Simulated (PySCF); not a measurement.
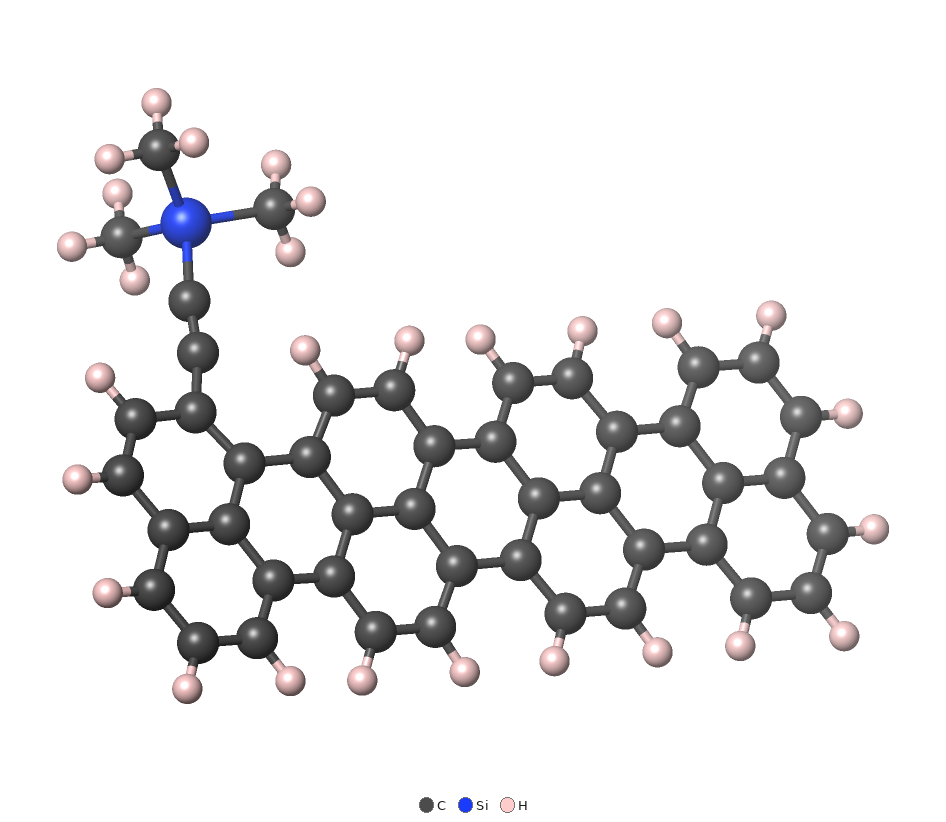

The geometry was computed by an optimisation with GFN2-xTB. No frequency run is at hand to confirm it as a minimum. Properties computed with PBE0/def2-SVP, gas phase (PySCF 2.14.0). Excitations: vertical, linear response.

Computed properties:

The species is C45H28Si (`C[Si](C)(C)C#Cc1ccc2cccc3c4ccc5c6ccc7c8cccc9cccc(c%10ccc(c%11ccc(c1c23)c4c5%11)c6c7%10)c98`).
- dipole moment: 0.59 D
- HOMO energy (Kohn–Sham orbital): −4.81 eV
- LUMO energy (Kohn–Sham orbital): −2.86 eV
- HOMO–LUMO gap: 1.95 eV
- mean static polarisability: 796.3 bohr³
- lowest vertical singlet excitation: 1.79 eV
- its oscillator strength: 1.207

The geometry is semi-empirical. Around Si such bond lengths and angles can be off by a tenth of an ångström or more and by several degrees, and values that hang on the shape move with them.

Timing: the TDDFT PBE0/def2-SVP run behind this (74 atoms in its input) needed 16 min on 4 threads of Arm Neoverse N1, with a peak memory of 3.3 GiB. The host was shared with other jobs, which can slow a run.
